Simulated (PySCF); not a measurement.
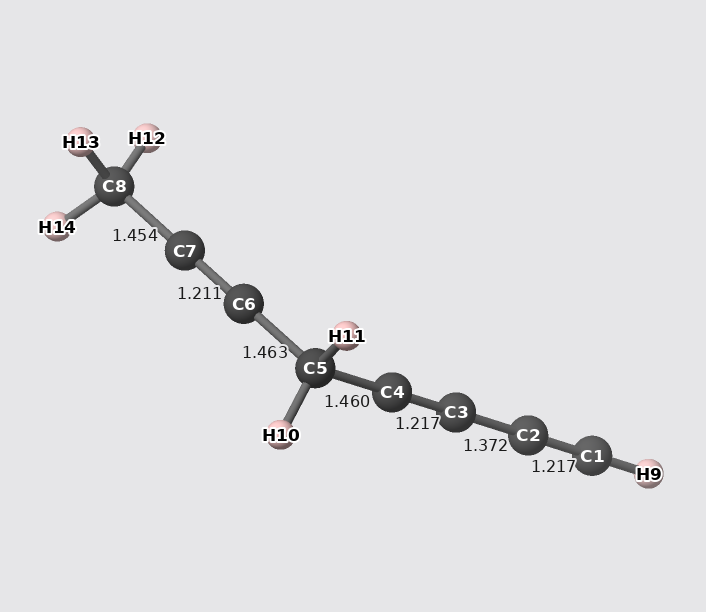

The numbers beside the sticks are distances in Å. Sticks don't show bond order. The computed structure is the end point of a PBE0-D3(BJ)/def2-SVP optimisation. No frequency run is at hand to confirm it as a minimum.

Q: Assign a bond order to each marked bond.

A: C1–C2 triple; C2–C3 single; C3–C4 triple; C4–C5 single; C5–C6 single; C6–C7 triple; C7–C8 single.

Q: Write the SMILES.

A: C#CC#CCC#CC

The PBE0-D3(BJ)/def2-SVP geometry optimisation behind this (14 atoms in its input) took 51 s of wall time on one thread (processor not recorded).
